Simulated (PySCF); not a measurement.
**CH2F2, SMILES `FCF`: what the electrons do**

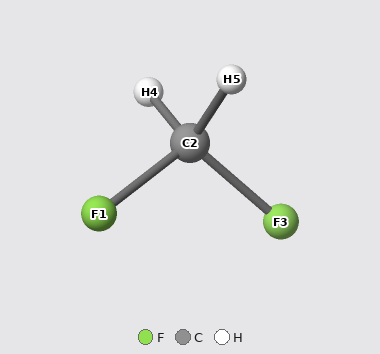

The molecule, with its atoms numbered as below. No frequency check shows the geometry to be a minimum.

Geometry (Å), atoms numbered from 1:

```
F1       1.0886    0.2890    0.0000
C2      -0.0000   -0.4993    0.0000
F3      -1.0886    0.2890    0.0000
H4       0.0000   -1.1036   -0.9174
H5       0.0000   -1.1036    0.9174
```

Part 1: Bonding charge

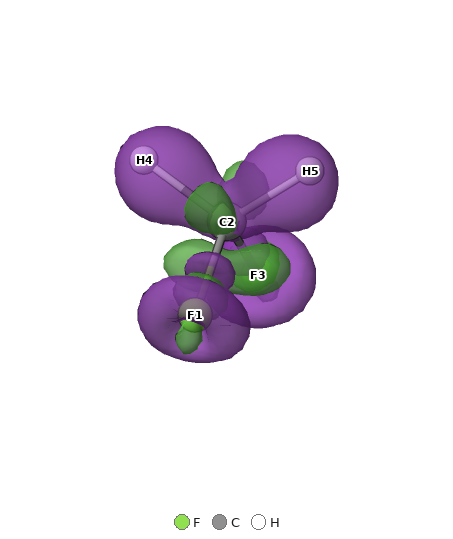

Deformation density (molecule less spherical, spin-averaged free atoms at the same positions), surfaces at ±0.15 e/Å³; purple: gain, green: loss.

Method: PBE0/cc-pVTZ; geometry: GFN2-xTB; program: PySCF.

Q: Describe the bonding that the map shows.

A: C2–H4 and C2–H5: +0.90 e/Å³ at the bond critical point (bond length 1.10 Å, Mayer order 0.9). C2–F3 and F1–C2: +0.04 e/Å³ at the bond critical point (bond length 1.34 Å, Mayer order 1.1); up to 0.6 Å beside the axis the gain reaches +0.32 e/Å³. In all, 1.1 electrons gather in the regions of gain relative to the promolecule. A small or negative value marks a very polar bond, one between electron-rich atoms, whose free-atom densities already overlap strongly, a long bond to a heavier atom, or a closed-shell contact such as a hydrogen bond.

Q: Where do the Hirshfeld charges lie?

A: The highest Hirshfeld charge is on C2 (+0.11 e), the lowest on F1 and F3 (−0.11 e).

```json
{"atom": "F1", "charge (e)": "−0.11"}
{"atom": "C2", "charge (e)": "+0.11"}
{"atom": "F3", "charge (e)": "−0.11"}
{"atom": "H4", "charge (e)": "+0.05"}
{"atom": "H5", "charge (e)": "+0.05"}
```

Part 2: Bond critical points

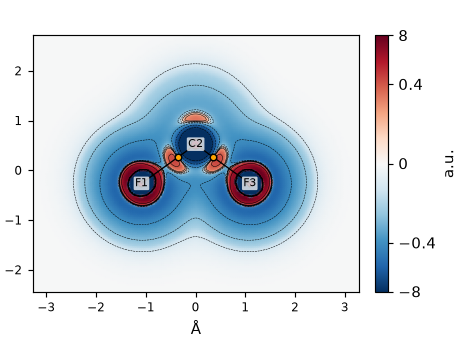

Negative Laplacian of the density (−∇²ρ) in the plane of F1, C2 and F3 (red positive, blue negative, colour scale in a.u., logarithmic beyond ±0.04), with bond paths and bond critical points (dots).

Q: Sort the bonds in the plane by the sign of ∇²ρ at their critical points.

A: Concentrated (∇²ρ < 0): C2–F3 and F1–C2 (−0.08 a.u.). At none is it depleted.

Q: Where along C2–F3 does the critical point lie?

A: 0.45 Å from C2 and 0.90 Å from F3.

Part 3: Electrostatic potential

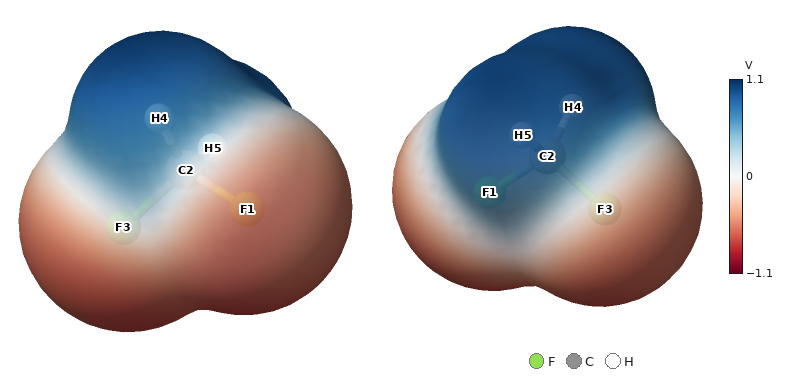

Electrostatic potential on the surface of electron density 0.001 a.u. (back view left, front view right).

Q: Where are the extremes of the potential on the surface?

A: Highest: 1.05 V, 1.3 Å from H4, and at like points elsewhere. Lowest: −0.74 V, 1.6 Å from F1, and at like points elsewhere. The surface is sampled at points, so like sites can differ by a few per cent and only the strongest of them is named.

Q: What volume does the surface enclose, and what is the dipole moment?

A: About 52 Å³; the dipole moment is 1.8 D.

Part 4: Excited states

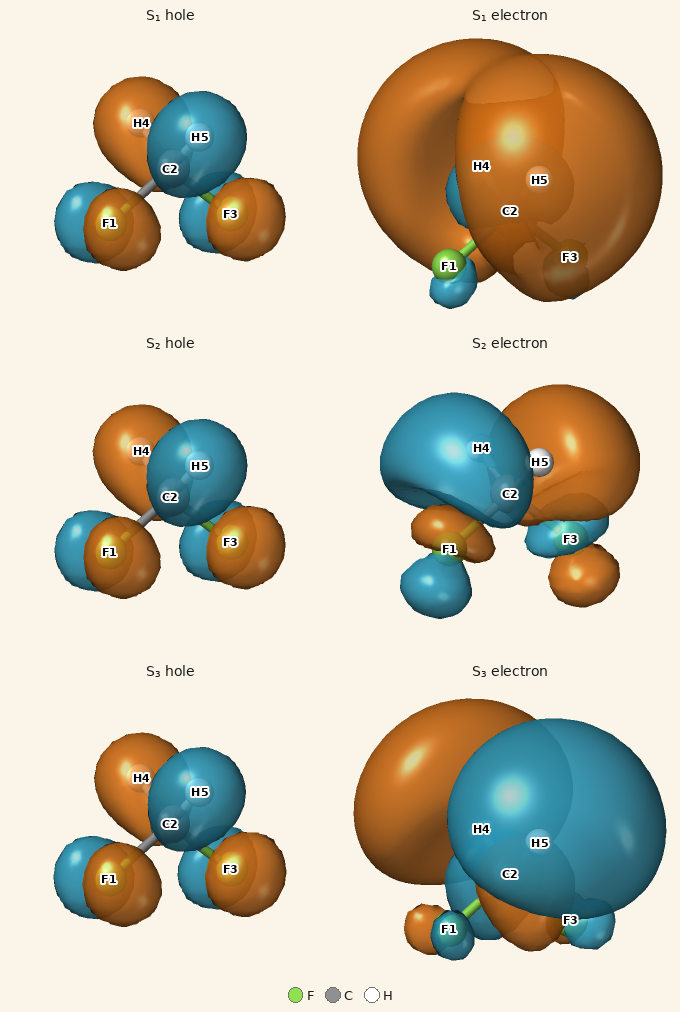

Leading natural transition orbitals (TDA singlet states).

Level of theory: B3LYP/def2-SVP (PySCF), at a geometry from GFN2-xTB. Without diffuse functions Rydberg states are missing, so the states' numbers hold for this basis only.

Q: Describe these excited states.

A: By state:
- S₁: 10.03 eV (124 nm), f = 0.161 (bright), partly diffuse acceptor orbital, which a basis without diffuse functions describes poorly; the leading pair carries 100 %; hole on F1 and F3 (27 % each), C2 (21 %) and H4 and H5 (12 % each), electron on H4 and H5 (32 % each) and C2 (30 %) (atom shares of so diffuse an orbital are rough); their centroids lie 0.9 Å apart.
- S₂: 10.95 eV (113 nm), f = 0.000 (dark); the leading pair carries 100 %; hole on F1 and F3 (26 % each), C2 (21 %) and H4 and H5 (13 % each), electron on C2 (45 %), F1 and F3 (17 % each) and H4 and H5 (11 % each); their centroids lie 0.3 Å apart.
- S₃: 11.45 eV (108 nm), f = 0.071, partly diffuse acceptor orbital, which a basis without diffuse functions describes poorly; the leading pair carries 80 %; hole on F1 and F3 (30 % each), C2 (19 %) and H4 and H5 (11 % each), electron on H4 and H5 (32 % each) and C2 (29 %) (atom shares of so diffuse an orbital are rough) (shares are of the whole state, not of the leading pair alone); their centroids lie 1.1 Å apart.

Part 5: Removing or adding an electron

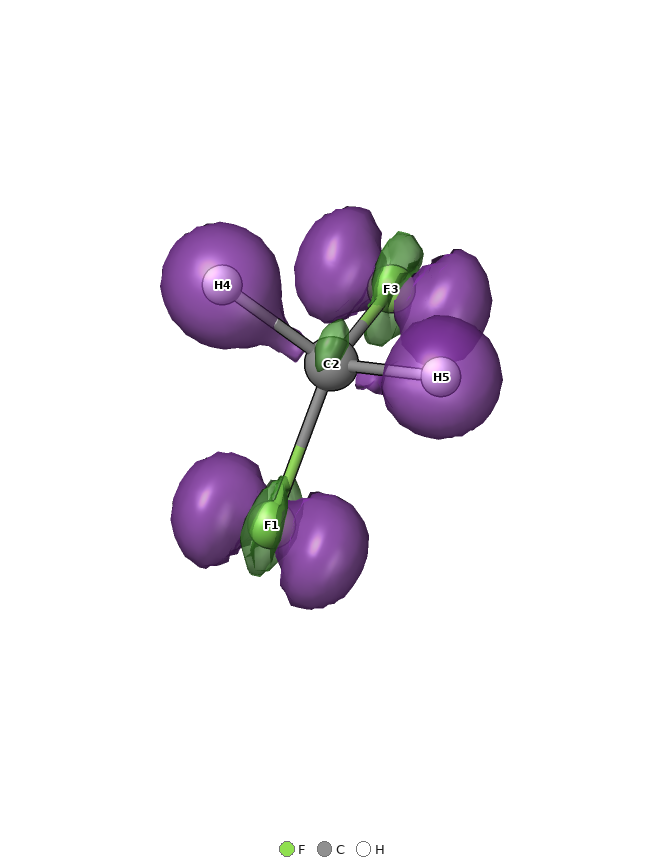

Fukui function f⁻ = ρ(N) − ρ(N−1) at fixed geometry, surfaces at ±0.1 e/Å³ (purple positive, green negative).

Level of theory: B3LYP/def2-SVP (PySCF), at a geometry from GFN2-xTB.

Q: On which atoms does the density change most on removal of an electron?

A: f⁻ (Hirshfeld-condensed) is largest on F1 and F3 (0.25 each), C2 (0.17) and H4 and H5 (0.17 each); the vertical ionisation energy is 12.75 eV. Condensed values hint at sites of electrophilic attack but needn't mark the atom that reacts. Orbital relaxation makes it negative in places (0.10 e in all).

Part 6: Localised orbitals

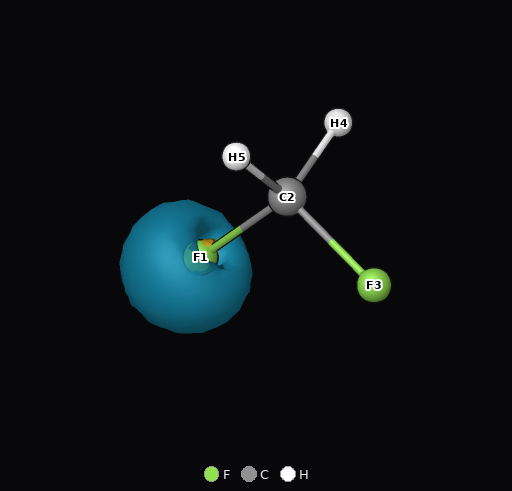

Pipek–Mezey orbitals, occupied; each surface holds about 80 % of the orbital's density. Energies are diagonal elements of the Fock matrix.

Computed with PySCF, CAM-B3LYP/6-311G**, geometry: GFN2-xTB.

Q: What does this orbital represent?

A: Lone pair on F1 (sp0.4-type) (F1 100 %; −26.3 eV).

Part 7: Stretching a bond

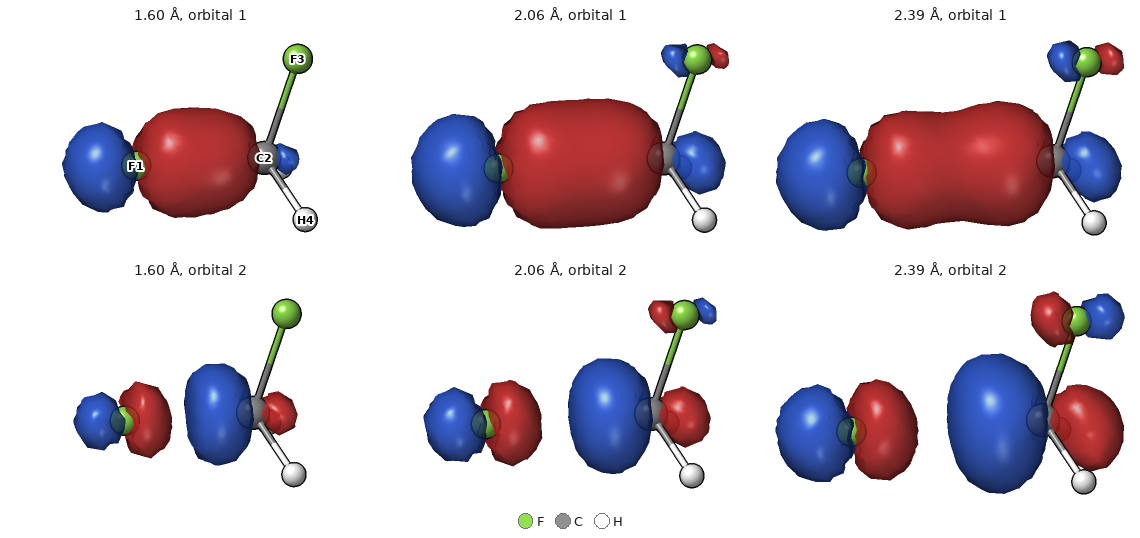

Rigid stretch of the F1–C2 bond. The two CASSCF(2,2) natural orbitals nearest half filling (orbital 1 the more occupied).

PySCF calculation, def2-SVP basis, gas phase; geometry: GFN2-xTB.

Q: How do the occupations change along the stretch?

A: 1.60 Å: 1.95 and 0.05; 2.06 Å: 1.81 and 0.19; 2.39 Å: 1.60 and 0.40. At the longest distance computed (3.72 Å) they are 1.06 and 0.94, and the effective number of unpaired electrons is 2.0.

Q: Where does the UHF solution part from RHF?

A: Between 1.80 Å (⟨S²⟩ = 0, the two coincide) and 2.06 Å (⟨S²⟩ = 0.66); at 3.72 Å ⟨S²⟩ is 1.01 and UHF lies 5.6 eV below RHF.

Q: How much energy does the stretch cost?

A: By CASSCF, 4.5 eV from the lowest point of the scan (1.33 Å) to 3.72 Å; RHF gives 9.3 eV from its own lowest point. The fragments aren't relaxed and dynamic correlation is missing, so this isn't a bond dissociation energy.

The PySCF runs shown took 5.1 s, 12 s, 17 s, 3.3 s and 22 s on 1 thread of Intel(R) Xeon(R) Platinum 8488C (Sapphire Rapids), with other jobs on the host.
